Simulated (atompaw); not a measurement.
# Indium: generating and testing a PAW (atompaw) potential

Do these settings give a usable potential? It is generated, then checked for scattering, ghosts and hardness.

Method: atompaw 4.2.0.5, LDA (PW92), scalar-relativistic.

## 1. The atom and the settings

Typed settings, in words:

| Property | Result |
| --- | --- |
| element | indium (In, Z = 49) |
| type | PAW |
| frozen core | [Kr] |
| valence charge | 13 |
| reference configuration | 4d10 5s2 5p1 |
| partial waves | 5s (bound): rc 3.00 bohr; 5s channel at 0.4 Ry: rc 2.35 bohr; 5p (bound): rc 3.00 bohr; 5p channel at 3.55 Ry: rc 3.00 bohr; 4d (bound): rc 1.40 bohr; 4d channel at -0.85 Ry: rc 1.40 bohr |
| local potential | troulliermartins scheme with l = 3 at 0 Ry, radius 2.20 bohr |
| core correction | smooth core density matched at 1.65 bohr |
| augmentation charge | sinc compensation charge, radius 2.35 bohr; PAW radius 3.00 bohr; waves and projectors: custom rrkj gramschmidtortho |

The nodes and maxima of the atom's own shells, from an earlier all-electron run, set the scale for the radii.

All-electron outer shells of the reference configuration (LDA (PW92), scalar-relativistic, ld1.x):

```csv
shell,level (eV),outermost node (bohr),outermost maximum (bohr)
4s,-119.47,0.41,0.77
4p,-78.05,0.42,0.82
4d,-18.72,0.40,0.94
5s,-8.48,1.02,2.13
5p,-2.70,1.14,2.85
```

## 2. The generation run

Input file In.input:

```
In 49
LDA-PW scalarrelativistic loggrid 1500 logderivrange -3 5 201
5 5 4 0 0 0
5 1 1
0 0 0
c
c
c
c
v
c
c
c
v
c
v
2
3.00 2.35 2.20 1.65
y
0.4
n
y
3.55
n
y
-0.85
n
custom rrkj gramschmidtortho sinc
3 0 troulliermartins
3.00
2.35
3.00
3.00
1.40
1.40
PWSCFOUT
UPFDX 0.0125d0 UPFXMIN -7.d0 UPFZMESH 49.d0
END
```

On the command line:

```
$ atompaw < In.input > In.log
```

Output in the file In (summary file):

```text
 Completed calculations for In (AE)

 Exchange-correlation type: LDA, Perdew-Wang correlation

 Radial integration grid is logarithmic 
 r0 =   1.7725997E-04 h =   8.6857385E-03   n =      1500 rmax =   8.0000000E+01

 Scalar relativistic calculation

 AEatom converged in  31 iterations
   nz     =  49.00
   delta  =       5.988519313542E-17

 All Electron Orbital energies:         
  n  l      occupancy      energy
  1  0      2.0000000E+00 -2.0374664E+03
  2  0      2.0000000E+00 -3.0513419E+02
  3  0      2.0000000E+00 -5.7862362E+01
  4  0      2.0000000E+00 -8.7806652E+00
  5  0      2.0000000E+00 -6.2341875E-01
  2  1      6.0000000E+00 -2.7404554E+02
  3  1      6.0000000E+00 -4.7680952E+01
  4  1      6.0000000E+00 -5.7367091E+00
  5  1      1.0000000E+00 -1.9830013E-01
  3  2      1.0000000E+01 -3.1825286E+01
  4  2      1.0000000E+01 -1.3757112E+00

 Total energy
   Total                    :   -11752.89425147986367

 ---
 Completed calculations for In (SC)

 Exchange-correlation type: LDA, Perdew-Wang correlation

 Radial integration grid is logarithmic 
 r0 =   1.7725997E-04 h =   8.6857385E-03   n =      1500 rmax =   8.0000000E+01

 Scalar relativistic calculation

 SCatom converged in   1 iterations
   nz     =  49.00
   delta  =       3.731849751873E-17

 Valence Electron Orbital energies:         
  n  l      occupancy      energy
   5  0      2.0000000E+00 -6.2341875E-01
   5  1      1.0000000E+00 -1.9830013E-01
   4  2      1.0000000E+01 -1.3757112E+00

 Total energy
   Total                    :   -11752.89425147973270
   Valence                  :     -400.11542411757506

 PAW parameters: 
       lmax =            2
         rc =    3.0004450390628121     
        irc =         1122
   rc_shape =    2.3526531245528131     
    rc_vloc =    2.2138626336489495     
    rc_core =    1.6621016241381024     
   Vloc: Norm-conserving Troullier-Martins with l= 3;e=   0.0000E+00
   Projector type: RRKJ pseudization + Gram-Schmidt ortho.
   Sinc^2 compensation charge shape zeroed at   2.3527E+00

 Number of basis functions     6
 No.   n  nodes  l      Energy         Cp coeff         Occ
  1    5    4    0   -0.6234187E+00  0.1000000E+01  0.2000000E+01
  2  999    5    0    0.4000000E+00  0.1142229E-01  0.0000000E+00
  3    5    3    1   -0.1983001E+00  0.1000000E+01  0.1000000E+01
  4  999    4    1    0.3550000E+01  0.1025995E+00  0.0000000E+00
  5    4    1    2   -0.1375711E+01  0.1000000E+01  0.1000000E+02
  6  999    2    2   -0.8500000E+00 -0.6615663E-02  0.0000000E+00

 Eigenvalues of overlap operator (in the basis of projectors):
    1        4.32499927E-03
    2        5.74898007E-02
    3        8.82465376E-01
    4        1.48069313E+00
    5        3.41746477E+00
    6        3.05229092E+01

 Orbital leakage outside PAW augmentation regions
   orb  is_core?  %out_of_sphere
   1 0    T           0.00
   2 0    T          -0.00
   3 0    T           0.00
   4 0    T           0.00
   5 0    F          28.86
   2 1    T           0.00
   3 1    T           0.00
   4 1    T           0.01
   5 1    F          61.92
   3 2    T           0.00
   4 2    F           0.74

 Summary of PAW energies
   Total valence energy     :   -400.11542665797458
   Smooth energy            :     12.63461343003186
   One center               :   -412.75004008800647
   Smooth kinetic           :     70.13000697910429
   Vloc energy              :    -42.51129577636057
   Smooth exch-corr         :    -18.36429597051242
   One-center xc            :   -290.15005684345738
```

Run time: 3.5 s. Hardware: 1 thread, shared host.

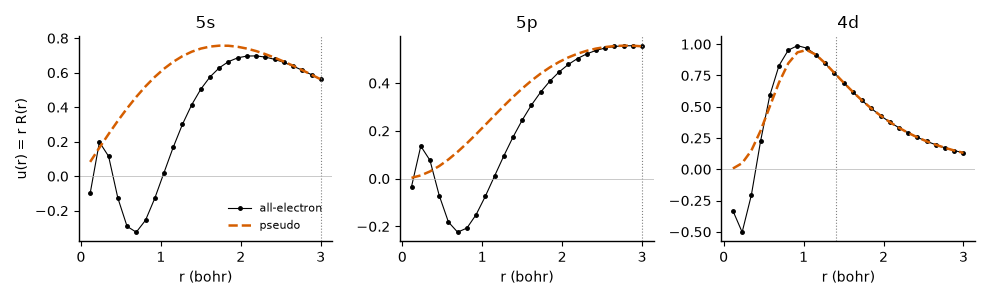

Bound waves of the atom and their pseudo partners (5s, 5p, 4d), with the matching radii dotted. The curves join 26 sampled radii, too few to resolve the innermost nodes.

## 3. Does it scatter like the atom?

Taken from the files of the generation run. The phase is arctan(r·u′/u) with u = r·R, unwrapped, with energies in Ry. A pole is an energy at which the radial function vanishes at the test radius. The pseudo phase is shifted by a multiple of π to meet the all-electron one at the reference energy. Levels narrower than the energy grid can be missing from the poles. The last column is the largest difference on the grid between −1 and +1 Ry.

```tsv
channel	radius (bohr)	reference (Ry)	poles AE	poles PS	window around the reference with phases within 0.05 rad (Ry)	largest difference near zero (rad)
s	3.00	-0.62	0.20	0.20	below 2.4	0.001
p	3.00	-0.20	1.20	1.18, 3.78	below 3.7	0.003
d	3.00	-1.38	-1.33, 3.04	-1.33, 3.10	below 4.8	0.006
```

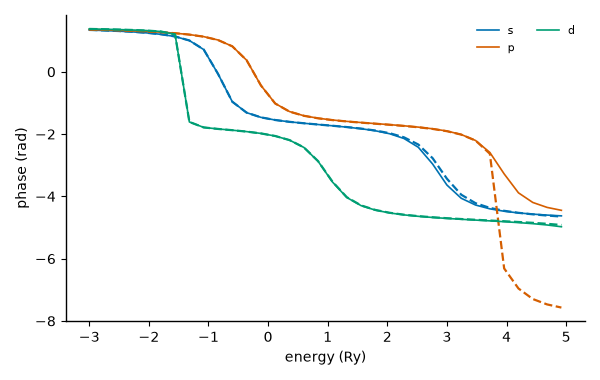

Phases by channel: all-electron solid, pseudo dashed.

## 4. Plane-wave convergence, by spherical Bessel functions

This step uses the generator's waves and projectors in a separate script. Basis: spherical Bessel functions vanishing at 20 bohr, q² up to the cutoff; potential fixed at the reference.

All-electron valence levels (Ry): 5s -0.6234, 5p -0.1983, 4d -1.3757. The lowest levels of each channel (Ry) by cutoff; the last column sums, over occupied levels, occupation times the distance from the level at 400 Ry. A positive value at high cutoff is not a bound level.

| cutoff (Ry) | s #1 | s #2 | p #1 | d #1 | f #1 | Σ f·Δε (mRy) |
| --- | --- | --- | --- | --- | --- | --- |
| 8 | -0.6234 | -0.0249 | -0.1983 | 0.0169 | 0.1022 | 13926.5 |
| 15 | -5.4644 | -0.6234 | -0.1983 | -0.1669 | 0.1022 | 12088.9 |
| 25 | -9.6940 | -0.6234 | -0.1983 | -0.8768 | 0.1022 | 4989.6 |
| 40 | -9.8049 | -0.6234 | -0.1983 | -1.3489 | 0.1022 | 268.8 |
| 50 | -9.8124 | -0.6234 | -0.1983 | -1.3735 | 0.1022 | 22.8 |
| 60 | -9.8231 | -0.6234 | -0.1983 | -1.3748 | 0.1022 | 10.0 |
| 70 | -9.8266 | -0.6234 | -0.1983 | -1.3749 | 0.1022 | 8.3 |
| 100 | -9.8269 | -0.6234 | -0.1983 | -1.3757 | 0.1022 | 1.1 |
| 110 | -9.8269 | -0.6234 | -0.1983 | -1.3757 | 0.1022 | 1.0 |
| 140 | -9.8271 | -0.6234 | -0.1983 | -1.3757 | 0.1022 | 0.3 |
| 400 | -9.8272 | -0.6234 | -0.1983 | -1.3758 | 0.1022 | 0.0 |

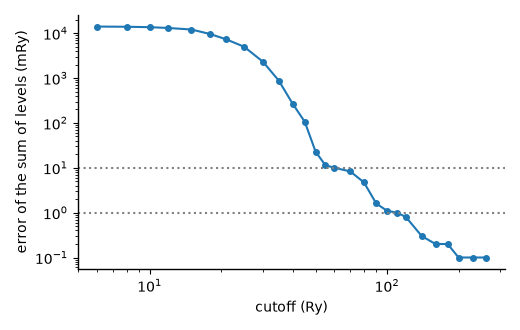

Occupation-weighted error of the valence levels against the cutoff; the dotted lines mark 10 and 1 mRy.

The sum stays within 10 mRy from 60 Ry and within 1 mRy from 110 Ry. The sum leaves out empty levels, which can need more. Ghost test: ghost state, bound below the all-electron valence or empty levels of the same l: s at -133.7 eV.

## 5. Outcome

| quantity | value |
| --- | --- |
| cutoffs for 10 and 1 mRy, occupied levels | 60 Ry and 110 Ry |
| bound ghosts | s at -133.71 eV |
| largest phase difference near zero energy, channels read | 0.006 rad |
| lowest eigenvalue of the overlap (Bessel basis) | 0.110 (s) |
| share of valence orbitals outside the PAW sphere | 5s 29 %, 5p 62 %, 4d 1 % |
| UPF file | written |

What this shows: It has a bound ghost (s), a state that the atom doesn't have, and that rules the file out. By its cutoff, 60 Ry for the looser tolerance, it is of middling hardness. The slowest occupied level is 4d: taken alone it needs 60 Ry to come within 1 mRy, against 6 Ry or less for 5s. Near zero energy the phases of the channels with partial waves agree within 0.006 rad.
